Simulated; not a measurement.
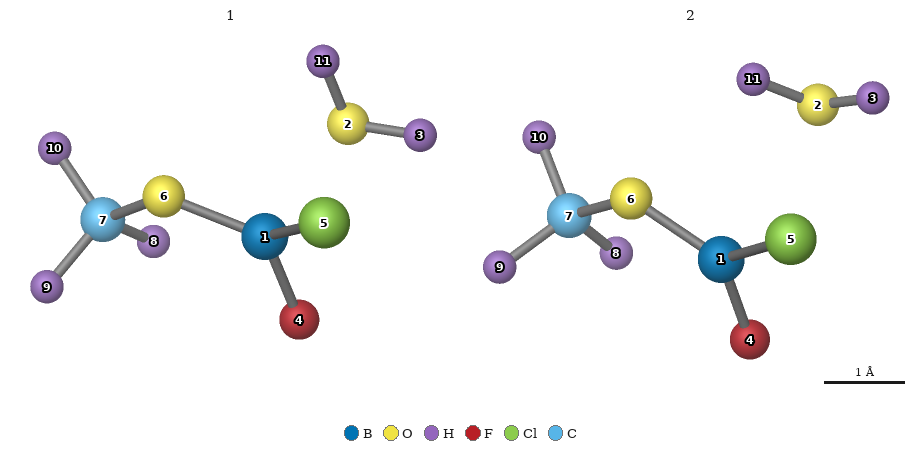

Two geometries of CH₅BClFO₂, drawn at one scale. One is the start of a relaxation, the other its converged end. A ball-and-stick model, seen at a tilt.

Level of theory: RKS PBE/def2-SVP. Set-up: no spin polarisation; force threshold 0.03 eV/Å; at most 50 steps.

Which geometry has the lower energy?

Structure 1 is the relaxed one. The run was meant to prepare an end point of a later path (reaction) calculation, from a guessed geometry; whether the relaxed structure still is that end point isn't judged here. The energy falls by 1.87 kcal/mol in 10 accepted moves (11 points after the start). The largest force component goes from 0.65 to 0.019 eV/Å. The line search rejected the trial step at point 8 of the run, counted from 0. The largest moves after the best rigid fit, 0.50 Å, are those of H3 and H11. Largest moves by element: H 0.50 Å, O 0.34 Å, B 0.31 Å, F 0.28 Å, Cl 0.22 Å, C 0.10 Å. Among the contacts that change: B1–O2 2.608 → 1.988 Å, B1–Cl5 1.774 → 1.823 Å, B1–F4 1.331 → 1.353 Å, O2–H11 0.991 → 0.979 Å. Among the angles between lasting bonds that change: F4–B1–Cl5 119.3° → 116.4°.

Limits of the set-up: the start holds two separate molecules, 2.2 Å apart at their closest, whose relative position is a soft coordinate and is computed without a dispersion correction.

Run time: the PBE/def2-SVP relaxation behind this (11 atoms in its input) needed 17 s of wall time on 4 threads of Intel Xeon Platinum 8259CL (Skylake/Cascade Lake), with a peak memory of 0.19 GiB. Launch command: `dft run input.yaml --threads 4 --pin off --max-ram 5120MiB --backend cpu --events-out ev --progress --plain --runs-dir out`. The host was shared, so the time is rough. The program was a development build.
